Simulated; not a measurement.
# HfN: geometry relaxation (part 1 of 2)

System: HfN (Fm-3m, 2 atoms in the cell).
Method: DFT, PBE, PAW with the program's default frozen-core files, scalar-relativistic, no spin polarisation.

The structure was built on a prototype by a generator; it need not be a known phase. It belongs to a series of runs on one base structure; here: bulk cell relaxed.

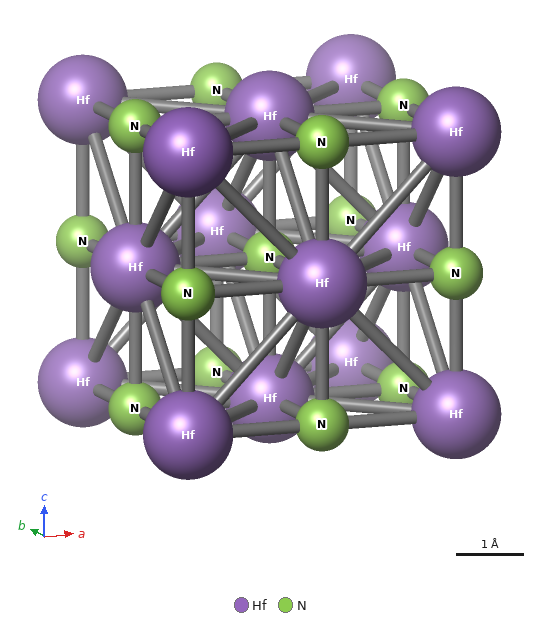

**Figure 1.** The structure as given in the input (ball-and-stick view of the cell 4 times as large as that of the calculation, set on its symmetry axes, seen slightly off an axis).

The input:
```yaml
crystal:
  lattice:
    - [0.0, 2.15443469, 2.15443469]
    - [2.15443469, 0.0, 2.15443469]
    - [2.15443469, 2.15443469, 0.0]
  atoms:
    - { symbol: Hf, position: [0.0, 0.0, 0.0] }
    - { symbol: "N", position: [0.5, 0.5, 0.5] }
kpoints:
  mp_grid: { grid: [17, 17, 17] }
scf:
  occupations: { method: fermi_dirac, width: 0.08 }
hamiltonian:
  xc: pbe
  pseudopotentials: { kind: paw }
output:
  forces: true
  stress: true
  write_density: true
  write_potential: true
  elf: true
  volumetric_format: npy
relax:
  f_tol: 0.005
  max_steps: 40
  cell: {}
```

Run on 3 threads of Intel Xeon @ 2.90GHz (Ice Lake), 64 GiB of memory available, shared host.

Launch command:
```bash
dft run input.yaml --threads 3 --pin off --max-ram 8192MiB --backend cpu --events-out ev --progress --plain --runs-dir out
```

Output:
```
Engine: dft, x86_64-unknown-linux-gnu
Pseudopotentials: kind: paw
Pseudopotential: Hf, paw, valence charge 26, recommended cutoff 420 eV (normal), Hf.paw
Pseudopotential: N, paw, valence charge 5, recommended cutoff 420 eV (normal), N.paw
Functional definition: PBE
  parameter kappa = 0.804
  parameter beta = 0.06672455060314922
  exchange = pbe_x(kappa = kappa, mu = beta*pi^2/3)
  correlation = pbe_c(beta = beta)
Crystal: 2 atoms, lattice volume = 20.000 Å³
Basis set: ecut = 420 eV, 387 PW (Γ), exchange–correlation on 48×48×48 points (8 copies of the dense FFT grid, shifted against one another)
Bands: 20, of which v1, the nominal top of the filled ones, is band 16 counted from 1 (15 counted from 0)
Symmetry: 48 space group operations
Space group: Fm-3m (ITA 225), of the structure as read, at distance tolerance 2.7e-5 Å
k-points: 165 of 4913
Non-local potential: Hf, projectors of the file, l = 0: 3, l = 1: 2, l = 2: 2, l = 3: 3
Non-local potential: N, projectors of the file, l = 0: 2, l = 1: 2, l = 2: 1
PAW form: soft (Blöchl's): semilocal exchange-correlation on the pseudo side does not see the compensation charge
PAW one-centre angular grid: Hf, 590 points (default); XC on 64 Gauss nodes
PAW one-centre angular grid: N, 110 points (default); XC on 64 Gauss nodes
Initial density: superposition of atomic densities (neutral atoms: chi_scale 0, normalization atom), corrected by the library's trained network
Initial wavefunctions: pseudopotential atomic-orbital guess
Functional: x = pbe(κ = 0.804, μ = 0.2195149727645171), c = pbe(β = 0.06672455060314922)
SCF iter   1: F=—  HF=-16108.119541 eV  |F-HF|=—  |Δ(HF+E_count)|=         —  Δρ=2.24e-3  dr2=3.76e-4  ethr=1.77e-3  ⟨swp⟩=5.4  Hψ=15025  notcnv=0
preconditioner: auto → Kerker (q_TF=auto, 2.935 Å⁻¹)  [metal: Δε(μ)=0.004 eV  Ē_g=19.768 eV  σ=0.080 eV  W_gap=0.01  n_scr=14 (ndim 8)  ℏωp=44.7 eV  f_vac=0.000  D(μ)=0.56/eV (n_scr^D=0)]
SCF iter   2: F=—  HF=-16108.120214 eV  |F-HF|=—  |Δ(HF+E_count)|=   6.74e-4  Δρ=1.33e-3  dr2=1.33e-4  ethr=1.21e-6  ⟨swp⟩=2.3  Hψ=6823  notcnv=0
SCF iter   3: F=—  HF=-16108.120216 eV  |F-HF|=—  |Δ(HF+E_count)|=   1.67e-6  Δρ=1.93e-4  dr2=6.33e-6  ethr=4.29e-7  ⟨swp⟩=2.0  Hψ=5753  notcnv=0
SCF iter   4: F=—  HF=-16108.120211 eV  |F-HF|=—  |Δ(HF+E_count)|=   4.97e-6  Δρ=1.07e-4  dr2=1.56e-6  ethr=2.04e-8  ⟨swp⟩=2.4  Hψ=6032  notcnv=0
SCF iter   5: F=—  HF=-16108.120211 eV  |F-HF|=—  |Δ(HF+E_count)|=   2.84e-7  Δρ=6.58e-5  dr2=6.80e-7  ethr=5.03e-9  ⟨swp⟩=2.0  Hψ=5604  notcnv=0
SCF iter   6: F=—  HF=-16108.120211 eV  |F-HF|=—  |Δ(HF+E_count)|=   5.73e-8  Δρ=2.08e-5  dr2=7.76e-8  ethr=3.23e-10  ⟨swp⟩=6.8  Hψ=23227  notcnv=0
SCF iter   7: F=-16108.120211 eV  HF=-16108.120211 eV  |F-HF|=9.85e-9  |Δ(HF+E_count)|=   3.04e-9  Δρ=5.46e-6  dr2=3.89e-9  ethr=2.50e-10  ⟨swp⟩=7.7  Hψ=19986  notcnv=0
SCF 1 converged in 7 iterations: F = -16108.120211 eV  dr2 = 3.89e-9
  greatest PAW one-centre occupation: 0.998 electrons in one spin orbital (limit 2), on the Hf atom at site 0 (counted from 0), in its partial waves of l = 0
relax step   1: F+E_penalty+E_count = -16108.12021069 eV  Δ(F+E_penalty+E_count) = +0.000e0 eV  max|allowed force component| = 5.160e-30 eV/Å  Δτ_max = 0.0000 Å  P = +60.143 GPa  Ω = 20.000 Å³  (7 SCF iters, dr2 threshold 1.00e-7 eV, accepted)
Crystal: 2 atoms, lattice volume = 23.008 Å³
Basis set: ecut = 420 eV, 459 PW (Γ), exchange–correlation on 48×48×48 points (8 copies of the dense FFT grid, shifted against one another)
Initial density: handed on by an earlier stage of this run
Initial wavefunctions: those handed on with the density
iter 1 solved again at ethr=4.29e-4 eV; its pass at ethr=3.10e-3 eV (dr2=1.33e-1 eV) is discarded
SCF iter   1: F=—  HF=-16108.694063 eV  |F-HF|=—  |Δ(HF+E_count)|=         —  Δρ=2.40e-2  dr2=1.35e-1  ethr=4.29e-4  ⟨swp⟩=2.1  Hψ=19507  notcnv=0
preconditioner: auto → Kerker (q_TF=auto, 2.867 Å⁻¹)  [metal: Δε(μ)=0.018 eV  Ē_g=19.136 eV  σ=0.080 eV  W_gap=0.06  n_scr=14 (ndim 8)  ℏωp=41.7 eV  f_vac=0.000  D(μ)=0.63/eV (n_scr^D=0)]
SCF iter   2: F=—  HF=-16108.663384 eV  |F-HF|=—  |Δ(HF+E_count)|=   3.07e-2  Δρ=5.17e-3  dr2=6.34e-3  ethr=4.29e-4  ⟨swp⟩=2.2  Hψ=5215  notcnv=0
SCF iter   3: F=—  HF=-16108.662917 eV  |F-HF|=—  |Δ(HF+E_count)|=   4.67e-4  Δρ=2.63e-3  dr2=1.38e-3  ethr=2.05e-5  ⟨swp⟩=2.1  Hψ=6209  notcnv=0
SCF iter   4: F=—  HF=-16108.662952 eV  |F-HF|=—  |Δ(HF+E_count)|=   3.53e-5  Δρ=1.87e-3  dr2=7.87e-4  ethr=4.45e-6  ⟨swp⟩=2.0  Hψ=5499  notcnv=0
SCF iter   5: F=—  HF=-16108.662770 eV  |F-HF|=—  |Δ(HF+E_count)|=   1.82e-4  Δρ=3.90e-4  dr2=3.60e-5  ethr=2.54e-6  ⟨swp⟩=2.4  Hψ=5883  notcnv=0
SCF iter   6: F=—  HF=-16108.662799 eV  |F-HF|=—  |Δ(HF+E_count)|=   2.87e-5  Δρ=1.76e-4  dr2=6.01e-6  ethr=1.16e-7  ⟨swp⟩=2.0  Hψ=5874  notcnv=0
SCF iter   7: F=—  HF=-16108.662799 eV  |F-HF|=—  |Δ(HF+E_count)|=   6.20e-7  Δρ=3.36e-5  dr2=1.49e-7  ethr=6.45e-10  ⟨swp⟩=7.5  Hψ=25561  notcnv=0
SCF iter   8: F=-16108.662799 eV  HF=-16108.662799 eV  |F-HF|=3.00e-8  |Δ(HF+E_count)|=   2.45e-7  Δρ=5.54e-6  dr2=3.37e-9  ethr=4.81e-10  ⟨swp⟩=9.0  Hψ=22760  notcnv=0
SCF 2 converged in 8 iterations: F = -16108.662799 eV  dr2 = 3.37e-9
relax step   2: F+E_penalty+E_count = -16108.66279907 eV  Δ(F+E_penalty+E_count) = -5.426e-1 eV  max|allowed force component| = 1.438e-30 eV/Å  Δτ_max = 0.0000 Å  P = +4.986 GPa  Ω = 23.008 Å³  energy of the carried Pulay correction = -1.183e-2 eV  (8 SCF iters, dr2 threshold 2.00e-7 eV, accepted)
Crystal: 2 atoms, lattice volume = 23.325 Å³
iter 1 solved again at ethr=3.06e-6 eV; its pass at ethr=3.10e-3 eV (dr2=9.47e-4 eV) is discarded
SCF iter   1: F=—  HF=-16108.667741 eV  |F-HF|=—  |Δ(HF+E_count)|=         —  Δρ=1.94e-3  dr2=8.73e-4  ethr=3.06e-6  ⟨swp⟩=2.6  Hψ=18328  notcnv=0
preconditioner: auto → Kerker (q_TF=auto, 2.861 Å⁻¹)  [metal: Δε(μ)=0.020 eV  Ē_g=18.998 eV  σ=0.080 eV  W_gap=0.06  n_scr=14 (ndim 8)  ℏωp=41.4 eV  f_vac=0.000  D(μ)=0.66/eV (n_scr^D=0)]
SCF iter   2: F=—  HF=-16108.667546 eV  |F-HF|=—  |Δ(HF+E_count)|=   1.95e-4  Δρ=4.55e-4  dr2=4.56e-5  ethr=2.81e-6  ⟨swp⟩=2.0  Hψ=4352  notcnv=0
SCF iter   3: F=—  HF=-16108.667535 eV  |F-HF|=—  |Δ(HF+E_count)|=   1.05e-5  Δρ=2.33e-4  dr2=1.11e-5  ethr=1.47e-7  ⟨swp⟩=2.0  Hψ=5793  notcnv=0
SCF iter   4: F=—  HF=-16108.667537 eV  |F-HF|=—  |Δ(HF+E_count)|=   1.29e-6  Δρ=1.38e-4  dr2=4.69e-6  ethr=3.58e-8  ⟨swp⟩=2.0  Hψ=5337  notcnv=0
SCF iter   5: F=—  HF=-16108.667535 eV  |F-HF|=—  |Δ(HF+E_count)|=   1.85e-6  Δρ=2.30e-5  dr2=9.66e-8  ethr=6.45e-10  ⟨swp⟩=7.4  Hψ=25230  notcnv=0
SCF iter   6: F=-16108.667535 eV  HF=-16108.667535 eV  |F-HF|=7.57e-8  |Δ(HF+E_count)|=   3.57e-7  Δρ=1.40e-5  dr2=3.80e-8  ethr=3.12e-10  ⟨swp⟩=8.9  Hψ=23803  notcnv=0
SCF 3 converged in 6 iterations: F = -16108.667535 eV  dr2 = 3.80e-8
  Residual-converged pass: ⟨swp⟩=1.0  Hψ=3961  notcnv=0  max |occ|·‖R‖ = 7.1e-9 eV (tolerance 1.0e-8 eV)  dr2=3.80e-8  dr2_onsite=1.83e-7  max |Δocc| = 7.4e-11
relax step   3: F+E_penalty+E_count = -16108.66753507 eV  Δ(F+E_penalty+E_count) = -4.736e-3 eV  max|allowed force component| = 1.808e-30 eV/Å  Δτ_max = 0.0000 Å  P = +1.014 GPa  Ω = 23.325 Å³  energy of the carried Pulay correction = -1.298e-2 eV  (6 SCF iters, dr2 threshold 2.00e-7 eV, accepted)
Crystal: 2 atoms, lattice volume = 23.411 Å³
iter 1 solved again at ethr=2.16e-7 eV; its pass at ethr=3.10e-3 eV (dr2=6.69e-5 eV) is discarded
SCF iter   1: F=—  HF=-16108.667511 eV  |F-HF|=—  |Δ(HF+E_count)|=         —  Δρ=5.18e-4  dr2=6.19e-5  ethr=2.16e-7  ⟨swp⟩=2.6  Hψ=18081  notcnv=0
preconditioner: auto → Kerker (q_TF=auto, 2.859 Å⁻¹)  [metal: Δε(μ)=0.020 eV  Ē_g=18.976 eV  σ=0.080 eV  W_gap=0.06  n_scr=14 (ndim 8)  ℏωp=41.3 eV  f_vac=0.000  D(μ)=0.67/eV (n_scr^D=0)]
SCF iter   2: F=—  HF=-16108.667493 eV  |F-HF|=—  |Δ(HF+E_count)|=   1.80e-5  Δρ=1.30e-4  dr2=3.60e-6  ethr=2.00e-7  ⟨swp⟩=2.0  Hψ=4337  notcnv=0
SCF iter   3: F=—  HF=-16108.667493 eV  |F-HF|=—  |Δ(HF+E_count)|=   1.75e-7  Δρ=6.54e-5  dr2=8.64e-7  ethr=1.16e-8  ⟨swp⟩=2.0  Hψ=5790  notcnv=0
SCF iter   4: F=—  HF=-16108.667493 eV  |F-HF|=—  |Δ(HF+E_count)|=   1.46e-7  Δρ=3.04e-5  dr2=2.15e-7  ethr=2.79e-9  ⟨swp⟩=2.0  Hψ=5388  notcnv=0
SCF iter   5: F=-16108.667493 eV  HF=-16108.667493 eV  |F-HF|=4.61e-9  |Δ(HF+E_count)|=   1.85e-7  Δρ=8.23e-6  dr2=1.27e-8  ethr=6.45e-10  ⟨swp⟩=9.0  Hψ=23136  notcnv=0
SCF 4 converged in 5 iterations: F = -16108.667493 eV  dr2 = 1.27e-8
relax step   4: F+E_penalty+E_count = -16108.66749273 eV  Δ(F+E_penalty+E_count) = +4.234e-5 eV  max|allowed force component| = 2.038e-30 eV/Å  Δτ_max = 0.0000 Å  P = -0.015 GPa  Ω = 23.411 Å³  energy of the carried Pulay correction = -1.329e-2 eV  (5 SCF iters, dr2 threshold 2.00e-7 eV, accepted)
Initial wavefunctions: pseudopotential atomic-orbital guess (no wavefunctions were taken with the density)
iter 1 solved again at ethr=3.35e-7 eV; its pass at ethr=3.10e-3 eV (dr2=1.04e-4 eV) is discarded
SCF iter   1: F=—  HF=-16108.693060 eV  |F-HF|=—  |Δ(HF+E_count)|=         —  Δρ=1.41e-3  dr2=8.98e-5  ethr=3.35e-7  ⟨swp⟩=2.9  Hψ=21621  notcnv=0
preconditioner: auto → Kerker (q_TF=auto, 2.859 Å⁻¹)  [metal: Δε(μ)=0.017 eV  Ē_g=18.973 eV  σ=0.080 eV  W_gap=0.05  n_scr=14 (ndim 8)  ℏωp=41.3 eV  f_vac=0.000  D(μ)=0.67/eV (n_scr^D=0)]
SCF iter   2: F=—  HF=-16108.693126 eV  |F-HF|=—  |Δ(HF+E_count)|=   6.59e-5  Δρ=7.03e-4  dr2=1.80e-5  ethr=2.90e-7  ⟨swp⟩=2.0  Hψ=5190  notcnv=0
SCF iter   3: F=—  HF=-16108.693156 eV  |F-HF|=—  |Δ(HF+E_count)|=   3.10e-5  Δρ=2.96e-4  dr2=3.45e-6  ethr=5.81e-8  ⟨swp⟩=2.0  Hψ=5214  notcnv=0
SCF iter   4: F=—  HF=-16108.693163 eV  |F-HF|=—  |Δ(HF+E_count)|=   6.29e-6  Δρ=5.52e-5  dr2=2.76e-7  ethr=1.11e-8  ⟨swp⟩=2.0  Hψ=5867  notcnv=0
SCF iter   5: F=—  HF=-16108.693161 eV  |F-HF|=—  |Δ(HF+E_count)|=   1.46e-6  Δρ=7.37e-6  dr2=4.07e-9  ethr=8.89e-10  ⟨swp⟩=2.1  Hψ=5914  notcnv=0
SCF iter   6: F=—  HF=-16108.693161 eV  |F-HF|=—  |Δ(HF+E_count)|=   1.55e-8  Δρ=1.76e-6  dr2=1.95e-10  ethr=1.31e-11  ⟨swp⟩=2.2  Hψ=5994  notcnv=0
SCF iter   7: F=—  HF=-16108.693161 eV  |F-HF|=—  |Δ(HF+E_count)|=  5.82e-11  Δρ=6.16e-7  dr2=6.11e-11  ethr=1.00e-12  ⟨swp⟩=7.0  Hψ=18330  notcnv=0
SCF iter   8: F=-16108.693161 eV  HF=-16108.693161 eV  |F-HF|=1.09e-11  |Δ(HF+E_count)|=  1.82e-11  Δρ=8.03e-8  dr2=1.21e-12  ethr=1.00e-12  ⟨swp⟩=5.7  Hψ=15334  notcnv=0
SCF 5 converged in 8 iterations: F = -16108.693161 eV  dr2 = 1.21e-12
relax step   5: F+E_penalty+E_count = -16108.69316133 eV  Δ(F+E_penalty+E_count) = -2.567e-2 eV  max|allowed force component| = 3.254e-30 eV/Å  Δτ_max = 0.0000 Å  P = +1.235 GPa  Ω = 23.411 Å³  stress off target by 1.24e0 GPa  SCF on the basis re-selected at this cell (its energy is not comparable with the rows above)  (8 SCF iters)
basis re-selected at this cell: Δ(F+E_penalty+E_count) = -2.567e-2 eV, ΔP = +1.250 GPa vs the last step (what re-selecting the basis moved, of the pressure what is left beyond the Pulay correction that the steps carried, after the strain that the cell walked since its last selection, with what the two solves' SCF thresholds leave and, on support functions, any second-order correction that the steps lacked; it is no measure of the basis error at this ecutwfc). This SCF's stress stands 1.24e0 GPa from its target on what of the cell is left free (relax.cell.stress_tol is 5.00e-2 GPa) and its largest allowed force component is 3.25e-30 eV/Å (relax.f_tol is 5.00e-3 eV/Å): not within both, so this SCF does not close the relaxation
Crystal: 2 atoms, lattice volume = 23.514 Å³
iter 1 solved again at ethr=2.87e-7 eV; its pass at ethr=3.10e-3 eV (dr2=8.91e-5 eV) is discarded
SCF iter   1: F=—  HF=-16108.693287 eV  |F-HF|=—  |Δ(HF+E_count)|=         —  Δρ=5.95e-4  dr2=8.29e-5  ethr=2.87e-7  ⟨swp⟩=2.0  Hψ=16058  notcnv=0
preconditioner: auto → Kerker (q_TF=auto, 2.857 Å⁻¹)  [metal: Δε(μ)=0.018 eV  Ē_g=18.959 eV  σ=0.080 eV  W_gap=0.06  n_scr=14 (ndim 8)  ℏωp=41.2 eV  f_vac=0.000  D(μ)=0.67/eV (n_scr^D=0)]
SCF iter   2: F=—  HF=-16108.693264 eV  |F-HF|=—  |Δ(HF+E_count)|=   2.32e-5  Δρ=1.42e-4  dr2=4.45e-6  ethr=2.67e-7  ⟨swp⟩=2.0  Hψ=4304  notcnv=0
SCF iter   3: F=—  HF=-16108.693264 eV  |F-HF|=—  |Δ(HF+E_count)|=   6.71e-8  Δρ=7.44e-5  dr2=1.15e-6  ethr=1.44e-8  ⟨swp⟩=2.0  Hψ=5731  notcnv=0
SCF iter   4: F=—  HF=-16108.693264 eV  |F-HF|=—  |Δ(HF+E_count)|=   1.31e-7  Δρ=4.25e-5  dr2=4.45e-7  ethr=3.72e-9  ⟨swp⟩=2.0  Hψ=5280  notcnv=0
SCF iter   5: F=-16108.693264 eV  HF=-16108.693264 eV  |F-HF|=1.89e-8  |Δ(HF+E_count)|=   2.24e-7  Δρ=7.83e-6  dr2=1.28e-8  ethr=6.45e-10  ⟨swp⟩=9.0  Hψ=22511  notcnv=0
SCF 6 converged in 5 iterations: F = -16108.693264 eV  dr2 = 1.28e-8
relax step   6: F+E_penalty+E_count = -16108.69326361 eV  Δ(F+E_penalty+E_count) = -1.023e-4 eV  max|allowed force component| = 2.827e-30 eV/Å  Δτ_max = 0.0000 Å  P = +0.062 GPa  Ω = 23.514 Å³  energy of the carried Pulay correction = -3.144e-4 eV  (5 SCF iters, dr2 threshold 2.00e-7 eV, accepted)
Crystal: 2 atoms, lattice volume = 23.519 Å³
iter 1 solved again at ethr=9.89e-10 eV; its pass at ethr=3.10e-3 eV (dr2=3.07e-7 eV) is discarded
SCF iter   1: F=—  HF=-16108.693253 eV  |F-HF|=—  |Δ(HF+E_count)|=         —  Δρ=3.53e-5  dr2=2.90e-7  ethr=9.89e-10  ⟨swp⟩=2.0  Hψ=16027  notcnv=0
preconditioner: auto → Kerker (q_TF=auto, 2.857 Å⁻¹)  [metal: Δε(μ)=0.018 eV  Ē_g=18.955 eV  σ=0.080 eV  W_gap=0.06  n_scr=14 (ndim 8)  ℏωp=41.2 eV  f_vac=0.000  D(μ)=0.67/eV (n_scr^D=0)]
SCF iter   2: F=—  HF=-16108.693248 eV  |F-HF|=—  |Δ(HF+E_count)|=   4.90e-6  Δρ=1.14e-5  dr2=3.11e-8  ethr=9.37e-10  ⟨swp⟩=2.0  Hψ=4245  notcnv=0
SCF iter   3: F=-16108.693248 eV  HF=-16108.693248 eV  |F-HF|=7.79e-10  |Δ(HF+E_count)|=  5.82e-11  Δρ=6.71e-6  dr2=7.75e-9  ethr=3.14e-11  ⟨swp⟩=7.2  Hψ=19142  notcnv=0
SCF 7 converged in 3 iterations: F = -16108.693248 eV  dr2 = 7.75e-9
relax step   7: F+E_penalty+E_count = -16108.69324769 eV  Δ(F+E_penalty+E_count) = +1.592e-5 eV  max|allowed force component| = 6.837e-30 eV/Å  Δτ_max = 0.0000 Å  P = +0.000 GPa  Ω = 23.519 Å³  energy of the carried Pulay correction = -3.314e-4 eV  (3 SCF iters, dr2 threshold 9.73e-9 eV, accepted)
iter 1 solved again at ethr=8.42e-9 eV; its pass at ethr=3.10e-3 eV (dr2=2.61e-6 eV) is discarded
SCF iter   1: F=—  HF=-16108.693639 eV  |F-HF|=—  |Δ(HF+E_count)|=         —  Δρ=2.99e-5  dr2=3.64e-8  ethr=8.42e-9  ⟨swp⟩=3.9  Hψ=25014  notcnv=0
SCF iter   2: F=—  HF=-16108.693635 eV  |F-HF|=—  |Δ(HF+E_count)|=   4.84e-6  Δρ=1.66e-5  dr2=1.63e-8  ethr=1.17e-10  ⟨swp⟩=2.1  Hψ=5892  notcnv=0
SCF iter   3: F=—  HF=-16108.693635 eV  |F-HF|=—  |Δ(HF+E_count)|=   1.53e-8  Δρ=8.32e-6  dr2=4.40e-9  ethr=5.25e-11  ⟨swp⟩=2.0  Hψ=4589  notcnv=0
SCF iter   4: F=—  HF=-16108.693635 eV  |F-HF|=—  |Δ(HF+E_count)|=   4.69e-9  Δρ=1.37e-6  dr2=2.58e-10  ethr=1.42e-11  ⟨swp⟩=2.0  Hψ=5214  notcnv=0
SCF iter   5: F=—  HF=-16108.693635 eV  |F-HF|=—  |Δ(HF+E_count)|=  1.20e-10  Δρ=6.08e-7  dr2=6.65e-11  ethr=1.00e-12  ⟨swp⟩=2.0  Hψ=5824  notcnv=0
SCF iter   6: F=-16108.693635 eV  HF=-16108.693635 eV  |F-HF|=9.09e-12  |Δ(HF+E_count)|=  2.36e-11  Δρ=1.50e-7  dr2=5.08e-12  ethr=1.00e-12  ⟨swp⟩=6.2  Hψ=16038  notcnv=0
SCF 8 converged in 6 iterations: F = -16108.693635 eV  dr2 = 5.08e-12
relax step   8: F+E_penalty+E_count = -16108.69363459 eV  Δ(F+E_penalty+E_count) = -3.869e-4 eV  max|allowed force component| = 4.470e-30 eV/Å  Δτ_max = 0.0000 Å  P = +0.002 GPa  Ω = 23.519 Å³  stress off target by 2.46e-3 GPa  SCF on the basis re-selected at this cell (its energy is not comparable with the rows above)  (6 SCF iters)
```

Time and hardware: the run behind this (2 atoms in its input) needed 11 s of wall time on 3 threads of Intel Xeon Platinum 8375C (Ice Lake). The machine was shared, so the time is rough. The program was a development build.
